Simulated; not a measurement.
**MgZn3S4: one candidate structure**

Where does MgZn3S4 go from the start given, Tl3VS4 type (I-43m, No. 217)?

Program: an electronic-structure code. Level of theory: DFT PBE, scalar-relativistic, plane waves, PAW. These are calculated values, not measurements.

### 1 The structure to begin with

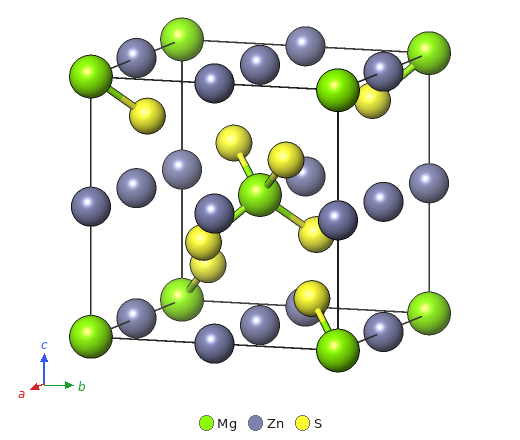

Start, viewed slightly off an axis; magnesium green, zinc blue, sulfur yellow. Atoms on the faces are drawn again on the opposite ones. The cell drawn here is the conventional one.

Structure file:

```xyz
8
Lattice="-3.5299 3.5299 3.5299 3.5299 -3.5299 3.5299 3.5299 3.5299 -3.5299" Properties=species:S:1:pos:R:3 pbc="T T T"
Mg    0.0000    0.0000    0.0000
Zn    3.5299    0.0000    0.0000
Zn    0.0000    3.5299    0.0000
Zn    0.0000    0.0000    3.5299
S     1.1790    1.1790    1.1790
S    -2.3509    2.3509    2.3509
S     2.3509    2.3509   -2.3509
S     2.3509   -2.3509    2.3509
```

### 2 Quick check of gap, pressure and forces

input.yaml

```yaml
crystal:
  lattice:
    - [-3.5299438272, 3.5299438272, 3.5299438272]
    - [3.5299438272, -3.5299438272, 3.5299438272]
    - [3.5299438272, 3.5299438272, -3.5299438272]
  atoms:
    - { symbol: Mg, position: [0.0, 0.0, 0.0] }
    - { symbol: Zn, position: [0.0, 0.5, 0.5] }
    - { symbol: Zn, position: [0.5, 0.0, 0.5] }
    - { symbol: Zn, position: [0.5, 0.5, 0.0] }
    - { symbol: S, position: [0.334, 0.334, 0.334] }
    - { symbol: S, position: [0.666, 0.0, 0.0] }
    - { symbol: S, position: [0.0, 0.0, 0.666] }
    - { symbol: S, position: [0.0, 0.666, 0.0] }
basis:
  ecutwfc: 420
kpoints:
  mp_grid: { grid: [4, 4, 4] }
hamiltonian:
  xc: pbe
scf:
  occupations: { method: gaussian, width: 0.1 }
  lower_state_search: "off"
output:
  forces: true
  stress: true
  eigenvalues: true
```

On the command line:

```
$ dft run input.yaml --threads 1 --pin off --max-ram 2560MiB --backend cpu --events-out ev --progress --plain --runs-dir out
```

The program printed, cut to the lines that bear on the results:

```text
[...]
SCF converged after 7 iterations
Free energy (F): -15486.197634 eV
[...]
E sigma→0 (E₀):  -15486.196091 eV
Entropy (-TS):   -0.003086 eV (-0.386 meV/atom)
Fermi energy:    4.592675 eV
[...]
--- Forces (eV/Å), atoms counted from 1 ---
  atom   1  Mg    -0.00000000    -0.00000000     0.00000000
  atom   2  Zn    -0.00000000     0.00000000    -0.00000000
  atom   3  Zn     0.00000000     0.00000000     0.00000000
  atom   4  Zn     0.00000000     0.00000000     0.00000000
  atom   5  S      3.66844526     3.66844526     3.66844526
  atom   6  S      3.66844526    -3.66844526    -3.66844526
  atom   7  S     -3.66844526    -3.66844526     3.66844526
  atom   8  S     -3.66844526     3.66844526    -3.66844526
[...]
--- Stress (GPa, compression-positive) ---
        3.988321       0.000000       0.000000
       -0.000000       3.988321       0.000000
        0.000000       0.000000       3.988321
  P = ⅓ Tr σ = 3.9883 GPa (39.883 kbar)
--- Band table (eV; the first three rows and the last of 8) ---
[...]
```

It took 5.3 s on 1 thread of Arm Neoverse V2, shared host; peak memory 0.37 GiB.

From the probe: pressure 4.0 GPa, largest force 6.35 eV/Å, gap on this mesh none (metal). Stress or forces are large, so a loose relaxation on a coarse mesh comes first.

### 3 Coarse relaxation

input.yaml: that of step 2 with these lines changed.

```diff
@@ -27 +27,6 @@
   eigenvalues: true
+relax:
+  adjacent_minimum: "off"
+  f_tol: 0.04
+  max_steps: 70
+  cell: { stress_tol: 0.4 }
```

On the command line:

```
$ dft run input.yaml --threads 1 --pin off --max-ram 2560MiB --backend cpu --events-out ev --progress --plain --runs-dir out
```

The program printed:

```text
Warning: RAYON_NUM_THREADS=1 ignored (pool sized by the plan → 1); use --threads N
Engine: dft, aarch64-unknown-linux-gnu
Pseudopotentials: kind: paw
Pseudopotential: Mg, paw, valence charge 10, recommended cutoff 420 eV (normal), Mg.paw
Pseudopotential: Zn, paw, valence charge 12, recommended cutoff 420 eV (normal), Zn.paw
Pseudopotential: S, paw, valence charge 6, recommended cutoff 420 eV (normal), S.paw
Functional definition: PBE
  parameter kappa = 0.804
  parameter beta = 0.06672455060314922
  exchange = pbe_x(kappa = kappa, mu = beta*pi^2/3)
  correlation = pbe_c(beta = beta)
Crystal: 8 atoms, lattice volume = 175.940 Å³
Basis set: ecut = 420 eV, 3463 PW (Γ), exchange–correlation on 90×90×90 points (8 copies of the dense FFT grid, shifted against one another)
Bands: 43, of which v1, the nominal top of the filled ones, is band 35 counted from 1 (34 counted from 0)
Symmetry: 24 space group operations
Space group: I-43m (ITA 217), of the structure as read, at distance tolerance 5.6e-5 Å
k-points: 8 of 64 (time reversal used)
Non-local potential: Mg, projectors of the file, l = 0: 3, l = 1: 2, l = 2: 1
Non-local potential: Zn, projectors of the file, l = 0: 2, l = 1: 2, l = 2: 3, l = 3: 1
Non-local potential: S, projectors of the file, l = 0: 2, l = 1: 2, l = 2: 2
PAW form: soft (Blöchl's): semilocal exchange-correlation on the pseudo side does not see the compensation charge
PAW one-centre angular grid: Mg, 110 points (default); XC on 64 Gauss nodes
PAW one-centre angular grid: Zn, 590 points (default); XC on 64 Gauss nodes
PAW one-centre angular grid: S, 110 points (default); XC on 64 Gauss nodes
Initial density: superposition of atomic densities (neutral atoms: chi_scale 0, normalization atom), corrected by the library's trained network
Initial wavefunctions: pseudopotential atomic-orbital guess
Functional: x = pbe(κ = 0.804, μ = 0.2195149727645171), c = pbe(β = 0.06672455060314922)
SCF iter   1: F=—  HF=-15486.208589 eV  |F-HF|=—  |Δ(HF+E_count)|=         —  Δρ=3.71e-3  dr2=3.22e-2  ethr=1.77e-3  ⟨swp⟩=7.8  Hψ=1525  notcnv=0  defer=1
preconditioner: auto → Resta (q_TF=auto, 2.340 Å⁻¹)  ε∞=7.1  [insulator: Δε(μ)=0.681 eV  Ē_g=8.941 eV  σ=0.100 eV  W_gap=0.72  n_scr=42 (ndim 8)  ℏωp=22.0 eV  f_vac=0.000  D(μ)=0.62/eV (n_scr^D=0)  ε∞_Penn≈7.1]
SCF iter   2: F=—  HF=-15486.199852 eV  |F-HF|=—  |Δ(HF+E_count)|=   8.74e-3  Δρ=2.00e-3  dr2=8.98e-3  ethr=4.60e-5  ⟨swp⟩=1.2  Hψ=429  notcnv=0  defer=3
SCF iter   3: F=—  HF=-15486.197611 eV  |F-HF|=—  |Δ(HF+E_count)|=   2.24e-3  Δρ=3.73e-4  dr2=3.91e-4  ethr=1.28e-5  ⟨swp⟩=2.0  Hψ=565  notcnv=0  defer=3
SCF iter   4: F=—  HF=-15486.197540 eV  |F-HF|=—  |Δ(HF+E_count)|=   7.12e-5  Δρ=2.59e-4  dr2=7.46e-5  ethr=5.58e-7  ⟨swp⟩=2.1  Hψ=513  notcnv=0  defer=3
SCF iter   5: F=—  HF=-15486.197633 eV  |F-HF|=—  |Δ(HF+E_count)|=   9.29e-5  Δρ=5.79e-5  dr2=5.46e-6  ethr=1.07e-7  ⟨swp⟩=2.0  Hψ=537  notcnv=0  defer=3
SCF iter   6: F=—  HF=-15486.197634 eV  |F-HF|=—  |Δ(HF+E_count)|=   6.02e-7  Δρ=1.85e-5  dr2=6.56e-7  ethr=7.80e-9  ⟨swp⟩=2.2  Hψ=537  notcnv=0  defer=3
SCF iter   7: F=-15486.197634 eV  HF=-15486.197634 eV  |F-HF|=1.84e-8  |Δ(HF+E_count)|=   3.75e-7  Δρ=4.99e-6  dr2=5.49e-8  ethr=1.43e-10  ⟨swp⟩=9.2  Hψ=1534  notcnv=0
SCF 1 converged in 7 iterations: F = -15486.197634 eV  dr2 = 5.49e-8
relax step   1: F+E_penalty+E_count = -15486.19763397 eV  Δ(F+E_penalty+E_count) = +0.000e0 eV  max|allowed force component| = 3.668e0 eV/Å  Δτ_max = 0.0000 Å  P = +3.988 GPa  Ω = 175.940 Å³  (7 SCF iters, dr2 threshold 1.00e-7 eV, accepted)
Crystal: 8 atoms, lattice volume = 172.192 Å³
Basis set: ecut = 420 eV, 3367 PW (Γ), exchange–correlation on 90×90×90 points (8 copies of the dense FFT grid, shifted against one another)
Initial density: handed on by an earlier stage of this run
Initial wavefunctions: those handed on with the density
iter 1 solved again at ethr=1.29e-4 eV; its pass at ethr=3.10e-3 eV (dr2=9.02e-2 eV) is discarded
SCF iter   1: F=—  HF=-15489.552395 eV  |F-HF|=—  |Δ(HF+E_count)|=         —  Δρ=8.89e-3  dr2=9.60e-2  ethr=1.29e-4  ⟨swp⟩=1.2  Hψ=1627  notcnv=0
preconditioner: auto → Resta (q_TF=auto, 2.348 Å⁻¹)  ε∞=7.0  [insulator: Δε(μ)=0.762 eV  Ē_g=9.106 eV  σ=0.100 eV  W_gap=0.69  n_scr=42 (ndim 8)  ℏωp=22.3 eV  f_vac=0.000  D(μ)=0.55/eV (n_scr^D=0)  ε∞_Penn≈7.0]
SCF iter   2: F=—  HF=-15489.532135 eV  |F-HF|=—  |Δ(HF+E_count)|=   2.03e-2  Δρ=5.04e-3  dr2=3.47e-2  ethr=1.29e-4  ⟨swp⟩=1.0  Hψ=344  notcnv=0
SCF iter   3: F=—  HF=-15489.523288 eV  |F-HF|=—  |Δ(HF+E_count)|=   8.85e-3  Δρ=8.08e-4  dr2=1.29e-3  ethr=4.96e-5  ⟨swp⟩=2.0  Hψ=433  notcnv=0
SCF iter   4: F=—  HF=-15489.522912 eV  |F-HF|=—  |Δ(HF+E_count)|=   3.75e-4  Δρ=5.02e-4  dr2=3.52e-4  ethr=1.85e-6  ⟨swp⟩=2.0  Hψ=560  notcnv=0
SCF iter   5: F=—  HF=-15489.522790 eV  |F-HF|=—  |Δ(HF+E_count)|=   1.22e-4  Δρ=1.47e-4  dr2=4.56e-5  ethr=5.03e-7  ⟨swp⟩=2.1  Hψ=523  notcnv=0
SCF iter   6: F=—  HF=-15489.522787 eV  |F-HF|=—  |Δ(HF+E_count)|=   3.48e-6  Δρ=4.24e-5  dr2=3.30e-6  ethr=6.52e-8  ⟨swp⟩=2.0  Hψ=618  notcnv=0
SCF iter   7: F=-15489.522788 eV  HF=-15489.522788 eV  |F-HF|=6.25e-8  |Δ(HF+E_count)|=   1.08e-6  Δρ=6.71e-6  dr2=8.04e-8  ethr=1.14e-9  ⟨swp⟩=6.4  Hψ=1511  notcnv=0
SCF 2 converged in 7 iterations: F = -15489.522788 eV  dr2 = 8.04e-8
relax step   2: F+E_penalty+E_count = -15489.52278779 eV  Δ(F+E_penalty+E_count) = -3.325e0 eV  max|allowed force component| = 1.474e0 eV/Å  Δτ_max = 0.1947 Å  P = -3.607 GPa  Ω = 172.192 Å³  energy of the carried Pulay correction = +7.525e-4 eV  (7 SCF iters, dr2 threshold 8.00e-7 eV, accepted)
Crystal: 8 atoms, lattice volume = 148.212 Å³
Basis set: ecut = 420 eV, 2899 PW (Γ), exchange–correlation on 90×90×90 points (8 copies of the dense FFT grid, shifted against one another)
iter 1 solved again at ethr=1.20e-4 eV; its pass at ethr=3.10e-3 eV (dr2=8.37e-2 eV) is discarded
SCF iter   1: F=—  HF=-15491.400543 eV  |F-HF|=—  |Δ(HF+E_count)|=         —  Δρ=9.71e-3  dr2=8.24e-2  ethr=1.20e-4  ⟨swp⟩=1.4  Hψ=1688  notcnv=0
preconditioner: auto → Resta (q_TF=auto, 2.408 Å⁻¹)  ε∞=7.2  [insulator: Δε(μ)=0.995 eV  Ē_g=9.668 eV  σ=0.100 eV  W_gap=0.67  n_scr=42 (ndim 8)  ℏωp=24.0 eV  f_vac=0.000  D(μ)=0.49/eV (n_scr^D=0)  ε∞_Penn≈7.2]
SCF iter   2: F=—  HF=-15491.384372 eV  |F-HF|=—  |Δ(HF+E_count)|=   1.62e-2  Δρ=5.00e-3  dr2=1.99e-2  ethr=1.18e-4  ⟨swp⟩=2.0  Hψ=581  notcnv=0
SCF iter   3: F=—  HF=-15491.383404 eV  |F-HF|=—  |Δ(HF+E_count)|=   9.68e-4  Δρ=1.81e-3  dr2=3.36e-3  ethr=2.85e-5  ⟨swp⟩=2.0  Hψ=576  notcnv=0
SCF iter   4: F=—  HF=-15491.381283 eV  |F-HF|=—  |Δ(HF+E_count)|=   2.12e-3  Δρ=5.58e-4  dr2=4.34e-4  ethr=4.80e-6  ⟨swp⟩=2.0  Hψ=513  notcnv=0
SCF iter   5: F=—  HF=-15491.381314 eV  |F-HF|=—  |Δ(HF+E_count)|=   3.10e-5  Δρ=7.89e-5  dr2=1.34e-5  ethr=6.20e-7  ⟨swp⟩=2.5  Hψ=563  notcnv=0
SCF iter   6: F=—  HF=-15491.381313 eV  |F-HF|=—  |Δ(HF+E_count)|=   1.16e-6  Δρ=2.77e-5  dr2=1.27e-6  ethr=1.92e-8  ⟨swp⟩=2.0  Hψ=551  notcnv=0
SCF iter   7: F=-15491.381313 eV  HF=-15491.381313 eV  |F-HF|=2.32e-8  |Δ(HF+E_count)|=   1.03e-7  Δρ=5.70e-6  dr2=3.63e-8  ethr=1.14e-9  ⟨swp⟩=7.2  Hψ=1590  notcnv=0
SCF 3 converged in 7 iterations: F = -15491.381313 eV  dr2 = 3.63e-8
relax step   3: F+E_penalty+E_count = -15491.38131300 eV  Δ(F+E_penalty+E_count) = -1.859e0 eV  max|allowed force component| = 6.464e-1 eV/Å  Δτ_max = 0.1926 Å  P = -2.130 GPa  Ω = 148.212 Å³  energy of the carried Pulay correction = +5.981e-3 eV  (7 SCF iters, dr2 threshold 8.00e-7 eV, accepted)
[... 12 lines left out ...]
relax step   4: F+E_penalty+E_count = -15491.67104872 eV  Δ(F+E_penalty+E_count) = -2.897e-1 eV  max|allowed force component| = 6.954e-2 eV/Å  Δτ_max = 0.1515 Å  P = +4.306 GPa  Ω = 129.874 Å³  energy of the carried Pulay correction = +1.053e-2 eV  (7 SCF iters, dr2 threshold 8.00e-7 eV, accepted)
[... 11 lines left out ...]
relax step   5: F+E_penalty+E_count = -15491.75055275 eV  Δ(F+E_penalty+E_count) = -7.950e-2 eV  max|allowed force component| = 1.264e-1 eV/Å  Δτ_max = 0.0321 Å  P = +0.528 GPa  Ω = 136.850 Å³  energy of the carried Pulay correction = +8.739e-3 eV  (6 SCF iters, dr2 threshold 8.00e-7 eV, accepted)
[... 11 lines left out ...]
relax step   6: F+E_penalty+E_count = -15491.75778716 eV  Δ(F+E_penalty+E_count) = -7.234e-3 eV  max|allowed force component| = 4.764e-2 eV/Å  Δτ_max = 0.0290 Å  P = -0.297 GPa  Ω = 137.404 Å³  energy of the carried Pulay correction = +8.600e-3 eV  (6 SCF iters, dr2 threshold 8.00e-7 eV, accepted)
[... 10 lines left out ...]
relax step   7: F+E_penalty+E_count = -15491.75934300 eV  Δ(F+E_penalty+E_count) = -1.556e-3 eV  max|allowed force component| = 1.027e-3 eV/Å  Δτ_max = 0.0079 Å  P = +0.012 GPa  Ω = 137.081 Å³  energy of the carried Pulay correction = +8.681e-3 eV  (6 SCF iters, dr2 threshold 1.42e-7 eV, accepted)
Basis set: ecut = 420 eV, 2659 PW (Γ), exchange–correlation on 80×80×80 points (8 copies of the dense FFT grid, shifted against one another)
Initial wavefunctions: pseudopotential atomic-orbital guess (no wavefunctions were taken with the density)
iter 1 solved again at ethr=2.40e-7 eV; its pass at ethr=3.10e-3 eV (dr2=1.68e-4 eV) is discarded
SCF iter   1: F=—  HF=-15491.752209 eV  |F-HF|=—  |Δ(HF+E_count)|=         —  Δρ=2.83e-4  dr2=3.46e-5  ethr=2.40e-7  ⟨swp⟩=2.8  Hψ=2366  notcnv=0
preconditioner: auto → Resta (q_TF=auto, 2.439 Å⁻¹)  ε∞=7.4  [insulator: Δε(μ)=0.866 eV  Ē_g=9.835 eV  σ=0.100 eV  W_gap=0.67  n_scr=42 (ndim 8)  ℏωp=25.0 eV  f_vac=0.000  D(μ)=0.48/eV (n_scr^D=0)  ε∞_Penn≈7.4]
SCF iter   2: F=—  HF=-15491.752208 eV  |F-HF|=—  |Δ(HF+E_count)|=   7.70e-7  Δρ=4.05e-4  dr2=1.12e-4  ethr=4.94e-8  ⟨swp⟩=2.1  Hψ=561  notcnv=0
SCF iter   3: F=—  HF=-15491.752207 eV  |F-HF|=—  |Δ(HF+E_count)|=   1.58e-6  Δρ=8.14e-5  dr2=4.04e-6  ethr=4.94e-8  ⟨swp⟩=2.0  Hψ=538  notcnv=0
SCF iter   4: F=—  HF=-15491.752221 eV  |F-HF|=—  |Δ(HF+E_count)|=   1.44e-5  Δρ=1.32e-5  dr2=7.56e-8  ethr=5.77e-9  ⟨swp⟩=2.0  Hψ=547  notcnv=0
SCF iter   5: F=-15491.752222 eV  HF=-15491.752222 eV  |F-HF|=5.92e-9  |Δ(HF+E_count)|=   6.08e-7  Δρ=2.29e-6  dr2=2.32e-9  ethr=7.31e-12  ⟨swp⟩=4.1  Hψ=1580  notcnv=0
SCF 8 converged in 5 iterations: F = -15491.752222 eV  dr2 = 2.32e-9
relax step   8: F+E_penalty+E_count = -15491.75222155 eV  Δ(F+E_penalty+E_count) = +7.121e-3 eV  max|allowed force component| = 1.145e-3 eV/Å  Δτ_max = 0.0000 Å  P = -0.005 GPa  Ω = 137.081 Å³  stress off target by 5.38e-3 GPa  SCF on the basis re-selected at this cell (its energy is not comparable with the rows above)  (5 SCF iters)
basis re-selected at this cell: Δ(F+E_penalty+E_count) = +7.121e-3 eV, ΔP = -0.018 GPa vs the last step (what re-selecting the basis moved, of the pressure what is left beyond the Pulay correction that the steps carried, after the strain that the cell walked since its last selection, with what the two solves' SCF thresholds leave and, on support functions, any second-order correction that the steps lacked; it is no measure of the basis error at this ecutwfc). The dense FFT grid was sized anew with the basis: this SCF ran on 40×40×40 points, the steps before it on 45×45×45, so part of this shift can come from that change (see relax.cell in the input reference). This SCF's stress stands 5.38e-3 GPa from its target on what of the cell is left free (relax.cell.stress_tol is 4.00e-1 GPa) and its largest allowed force component is 1.15e-3 eV/Å (relax.f_tol is 4.00e-2 eV/Å): within both
SCF converged after 5 iterations
Free energy (F): -15491.752222 eV
Harris-Foulkes:  -15491.752222 eV  (|F-HF|=5.92e-9)
Internal energy: -15491.749810 eV  (E = F + TS)
E sigma→0 (E₀):  -15491.751016 eV
Entropy (-TS):   -0.002411 eV (-0.301 meV/atom)
Fermi energy:    7.948418 eV
--- Per-component energies (eV) ---
  E_band       = -207.892398
  E_kinetic    = 893.534773
  E_local      = -7124.208179  (includes V_loc(G=0)·N_el)
  E_nonlocal   = 2062.182904
  E_hartree    = 2877.678451
  E_xc         = -825.296381
  E_vxc        = -538.391112  (∫ρ·V_xc dr)
  E_paw        = -8187.510923  (= ΣΔE_a)
  E_vpaw       = -1256.365976  (= ΣTr[D̂ρ^β])
  E_aug_tail   = -0.001081  (compensation charges beyond the density's cutoff)
  E_ewald      = -5188.129375
  E_smearing   = -0.002411  (= −TS)
  E_closure    = -0.000000  (closes the sum)
  Σ components = -15491.752222   (vs F -15491.752222, Δ=0.00e0)
--- Forces (eV/Å), atoms counted from 1 ---
  atom   1  Mg    -0.00000000    -0.00000000    -0.00000000
  atom   2  Zn     0.00000000     0.00000000    -0.00000000
  atom   3  Zn     0.00000000     0.00000000    -0.00000000
  atom   4  Zn    -0.00000000     0.00000000     0.00000000
  atom   5  S      0.00114537     0.00114537     0.00114537
  atom   6  S      0.00114537    -0.00114537    -0.00114537
  atom   7  S     -0.00114537    -0.00114537     0.00114537
  atom   8  S     -0.00114537     0.00114537    -0.00114537
  max |Σ_I F_I| component: 5.83e-17 eV/Å
--- Stress (GPa, compression-positive) ---
       -0.005381      -0.000000      -0.000000
        0.000000      -0.005381      -0.000000
        0.000000       0.000000      -0.005381
  P = ⅓ Tr σ = -0.0054 GPa (-0.054 kbar)
--- Band table (eV; the first three rows and the last of 8) ---
  k-point 0: bands = ["-66.6687", "-33.4279", "-33.4279", "-33.4279", "-5.7516", "-3.7303", "-3.7303", "-3.7303", "1.0344", "1.0344", "1.1049", "1.2317", "1.2317", "1.2317", "1.2845", "1.2845", "1.2845", "1.2950", "1.2950", "1.3598", "1.3598", "1.3598", "1.4405", "3.6065", "3.6065", "3.6065", "3.6304", "3.6304", "3.6304", "5.5573", "5.5858", "5.5858", "7.1084", "7.1084", "7.1084", "7.5842", "9.0955", "9.0955", "12.9600", "14.9872", "14.9872", "15.3786", "15.3786"]
  k-point 1: bands = ["-66.6687", "-33.4279", "-33.4279", "-33.4279", "-5.4722", "-4.0078", "-3.8093", "-3.7566", "1.0322", "1.0675", "1.0722", "1.1080", "1.1484", "1.1633", "1.2162", "1.2412", "1.2459", "1.2676", "1.2797", "1.3299", "1.3622", "1.3699", "1.3929", "2.9811", "3.1760", "3.3751", "3.7992", "4.3044", "4.6556", "5.3269", "6.0537", "6.2982", "6.7837", "6.8451", "7.2265", "8.8782", "9.0809", "9.3335", "12.8211", "13.3264", "13.6008", "14.1479", "14.5619"]
  k-point 2: bands = ["-66.6687", "-33.4279", "-33.4279", "-33.4279", "-4.7972", "-4.7070", "-3.8791", "-3.7827", "0.9935", "1.0129", "1.0291", "1.1193", "1.1213", "1.1562", "1.1566", "1.1799", "1.1995", "1.2417", "1.2689", "1.2860", "1.3009", "1.3611", "1.3811", "2.7775", "3.0061", "3.5228", "4.0958", "4.6703", "4.7465", "5.3962", "6.3482", "6.3807", "6.5453", "7.2428", "7.4034", "9.2421", "10.0399", "10.5558", "11.5268", "12.6636", "12.9031", "12.9626", "13.5588"]
  k-point 7: bands = ["-66.6687", "-33.4279", "-33.4279", "-33.4279", "-4.4578", "-4.4578", "-4.4578", "-3.3974", "0.7094", "0.7094", "0.8961", "0.8961", "0.8961", "1.0419", "1.1579", "1.1707", "1.1707", "1.1707", "1.2636", "1.2636", "1.3165", "1.3165", "1.3165", "1.8700", "1.8700", "2.8604", "5.4020", "5.4020", "5.4020", "6.8489", "6.8489", "6.8489", "7.9180", "7.9180", "7.9180", "10.1888", "10.9259", "10.9259", "10.9259", "12.4386", "12.4386", "12.4386", "12.4524"]
--- Relaxed structure (7 steps of the walk, 7 accepted, 1 SCFs on fresh bases) ---
  F+E_penalty+E_count = -15491.75222155 eV   max|allowed force component| = 1.145e-3 eV/Å   (the final SCF, on the basis selected at the relaxed cell)
  cell:  # Å, volume = 137.0807 Å³
    - [-3.248170509853005, 3.248170509853005, 3.248170509853005]
    - [3.248170509853005, -3.248170509853005, 3.248170509853005]
    - [3.248170509853005, 3.248170509853005, -3.248170509853005]
  atoms:
    - { symbol: Mg, position: [1.566435997385855e-18, -7.525035673716325e-19, -8.753612926567978e-19] }
    - { symbol: Zn, position: [1.566435997385853e-18, 0.5, 0.5] }
    - { symbol: Zn, position: [0.5, -7.525035673716387e-19, 0.5] }
    - { symbol: Zn, position: [0.5, 0.5, -8.753612926568041e-19] }
    - { symbol: S, position: [0.4203422587559965, 0.4203422587559965, 0.4203422587559965] }
    - { symbol: S, position: [0.5796577412440036, 0.0, 0.0] }
    - { symbol: S, position: [0.0, 0.0, 0.5796577412440036] }
    - { symbol: S, position: [0.0, 0.5796577412440036, 0.0] }
```

Run time: 44 s. Hardware: 1 thread of Arm Neoverse V2, shared host; peak memory 0.39 GiB.

Step by step:

| step | E - E(step 1) (eV/cell) | largest force component (eV/Å) | pressure (GPa) | volume (Å³) |
| --- | --- | --- | --- | --- |
| 1 | 0.0000 | 3.6684 | 3.99 | 175.94 |
| 2 | -3.3252 | 1.4743 | -3.61 | 172.19 |
| 3 | -5.1837 | 0.6464 | -2.13 | 148.21 |
| 4 | -5.4734 | 0.0695 | 4.31 | 129.87 |
| 5 | -5.5529 | 0.1264 | 0.53 | 136.85 |
| 6 | -5.5602 | 0.0476 | -0.30 | 137.40 |
| 7 | -5.5617 | 0.0010 | 0.01 | 137.08 |
| 8 | -5.5546 | 0.0011 | -0.01 | 137.08 |

Step 1 is the start. Step 8 repeats the geometry before it on a plane-wave basis chosen anew for that cell, so its energy need not be comparable with the rows above.

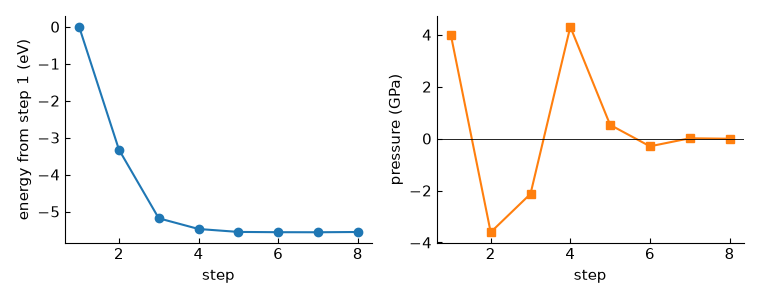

Energy and pressure along the relaxation.

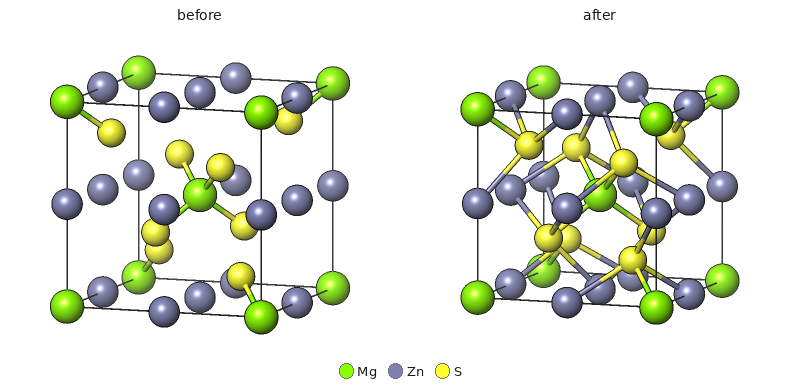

The structure before (left) and after (right) the relaxation, drawn at the same scale.

Lengths and angles in the start's conventional setting:

|  | before | after | change |
| --- | --- | --- | --- |
| a (Å) | 7.060 | 6.496 | -8.0 % |
| b (Å) | 7.060 | 6.496 | -8.0 % |
| c (Å) | 7.060 | 6.496 | -8.0 % |
| volume (Å³/atom) | 21.99 | 17.14 | -22.1 % |
| shortest distance (Å) | 2.042 | 2.365 | +15.8 % |
| space group (0.01 Å) | I-43m | I-43m | same |

The run keeps the 24 symmetry operations of the start, so it could not have lowered the symmetry.

(Part 1 of 2 ends here.)
